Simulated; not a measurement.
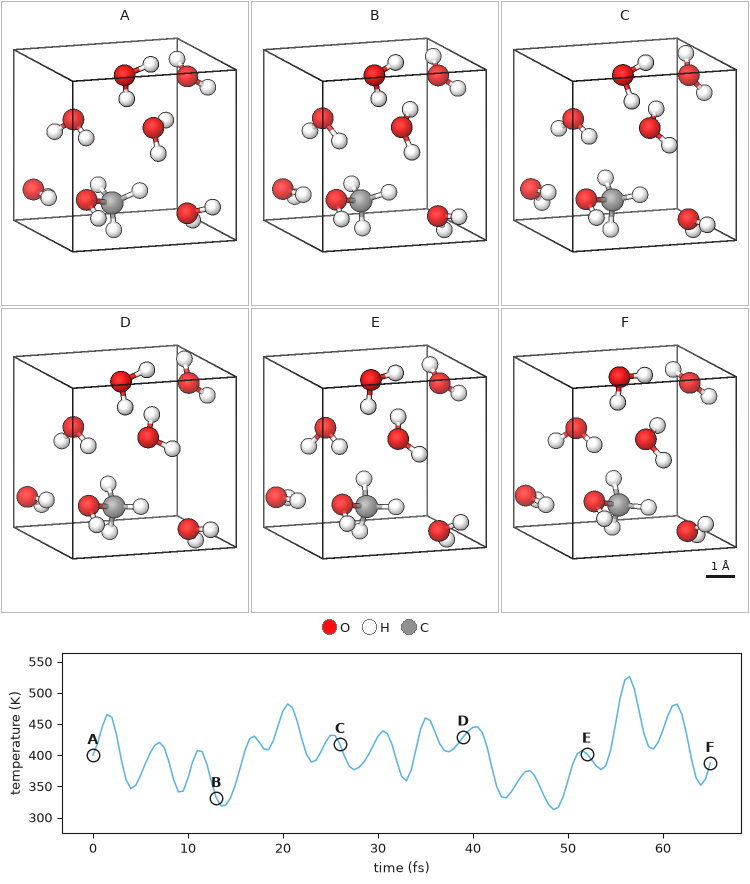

First-principles dynamics of a periodic cell with 6 H2O + 1 CH3OH at 0.942 g/cm³, 65 fs long. It starts from the last geometry of an earlier run, with fresh velocities. Frames (A at 0 fs, B at 13 fs, C at 26 fs, D at 39 fs, E at 52 fs, F at 65 fs) and the history of the run. The picture is a ball-and-stick view of the simulation cell, seen slightly off an axis.

Computed with DFT r2SCAN-D3(BJ), scalar-relativistic, plane waves, PAW. Set-up: plane-wave cutoff 500 eV; k-point mesh 1 × 1 × 1; Fermi-Dirac smearing 0.02 eV; low-accuracy preset; Nosé-Hoover thermostat (NVT); set temperature 400 K; time step 0.5 fs; thermostat time 5.0 fs.

Question: What do the frames and curves show?

Answer: Root-mean-square distances from the starting positions over the second half, with the common drift of all atoms taken out: H 0.42 Å, O 0.28 Å, C 0.25 Å. The heavy atoms stay within a fraction of a molecule's size of their starting places; so short a run doesn't tell a liquid from a solid. Over the second half the temperature averages 404 K (spread ±50 K). The potential energy in the second half lies on average 11.9 meV per atom above the first frame. The conserved quantity stays between −0.32 and 0.17 meV per atom of its start. A straight-line fit has a slope that amounts to +0.1 meV per atom over 65 fs (0.2 % of the mean kinetic energy), and the ripple about it is 1.8 % of the kinetic energy's fluctuation. With a drift under 2 % and a ripple under 7 %, the integration is accurate. The thermostat's time constant is so short that it disturbs the motion.

Limits of the set-up: the program's low-accuracy preset was used; the periodic images lie only 6.3 Å apart, so the values are limited by the cell's size.

The r2SCAN-D3(BJ) dynamics run behind this (24 atoms in its input) took 18 min of wall time on one thread of Arm Neoverse V1, with a peak memory of 0.59 GiB. Command: `dft run input.yaml --threads 1 --pin off --max-ram 3072MiB --backend cpu --events-out ev --progress --plain --runs-dir out`. The host was shared with other jobs. The program was a development build.
